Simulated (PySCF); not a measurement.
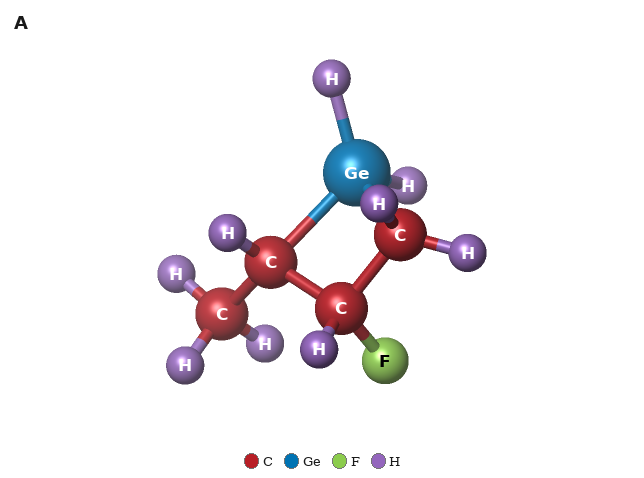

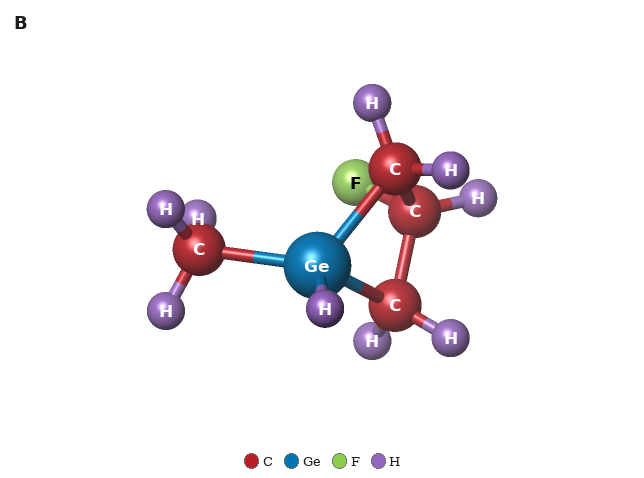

2 stationary structures of one formula. Geometries: PBE0-D3(BJ)/def2-SVP. Electronic energies: PBE0-D3(BJ)/def2-SVP (PySCF 2.14.0), without zero-point energy. No frequency run is at hand to confirm each as a minimum.

Question: Are they conformers, stereoisomers or constitutional isomers?

Answer: They are constitutional isomers of C4H9FGe: A `C[C@@H]1[GeH2][CH2][C@@H]1F`, B `[CH3][Ge@H]1[CH2][C@@H](F)[CH2]1`.

Question: Which structure is the most stable?

Answer: B is lowest; A lies 23.3 kJ/mol above it.

Of two timed runs behind this (PBE0-D3(BJ)/def2-SVP geometry optimisation; inputs of 15 atoms), the shorter took 1.8 min of wall time and the longer 2.1 min, on one thread (processor not recorded).
